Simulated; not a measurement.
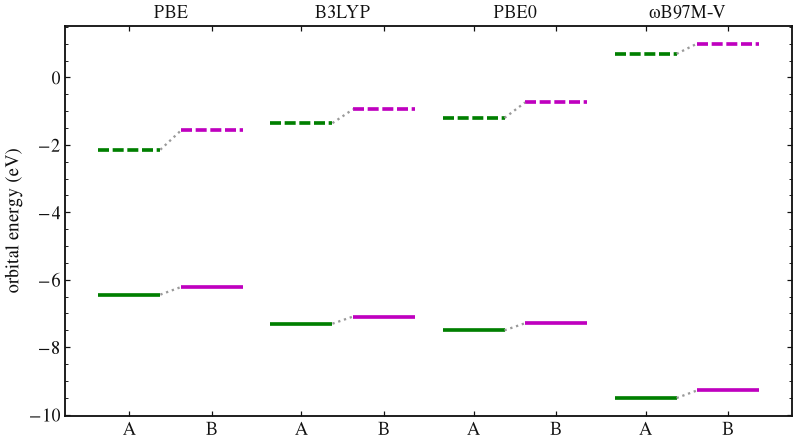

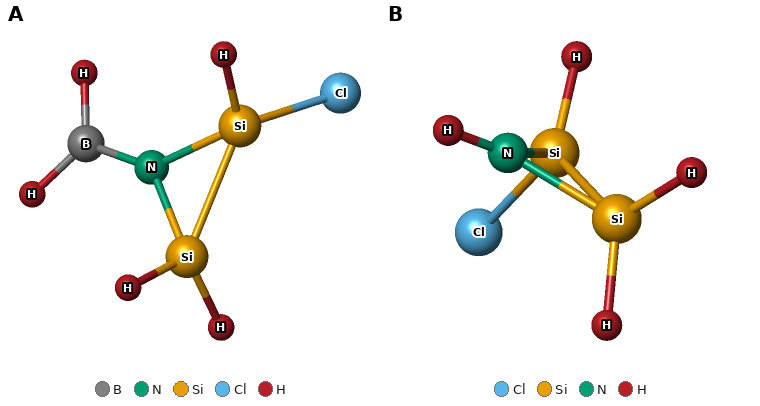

One change: A, BSi₂NH₅Cl (SMILES BN1[SiH2][Si@H]1Cl), becomes B, Si₂NH₄Cl (SMILES Cl[Si@H]1N[SiH2]1). BH₂ on N is replaced by H. HOMO (solid) and LUMO (dashed) computed in def2-TZVPP at PBE0-D4/def2-TZVP geometries, both minima by their frequencies, gas phase. Empty levels above zero depend strongly on the basis.

What does the change do to HOMO and LUMO?

Answer. PBE: the HOMO rises by 0.22 eV, the LUMO rises by 0.57 eV, and the separation goes from 4.30 to 4.64 eV. B3LYP: the HOMO rises by 0.21 eV, the LUMO rises by 0.41 eV, and the separation goes from 5.95 to 6.15 eV. PBE0: the HOMO rises by 0.21 eV, the LUMO rises by 0.46 eV, and the separation goes from 6.30 to 6.55 eV. ωB97M-V: the HOMO rises by 0.23 eV, the LUMO rises by 0.31 eV, and the separation goes from 10.21 to 10.29 eV.

Do the functionals agree on the effect?

Answer. They agree on the direction for both levels; the HOMO shift lies between 0.21 and 0.23 eV and the LUMO shift between 0.31 and 0.57 eV, while the separations themselves differ by up to 5.9 eV between functionals.
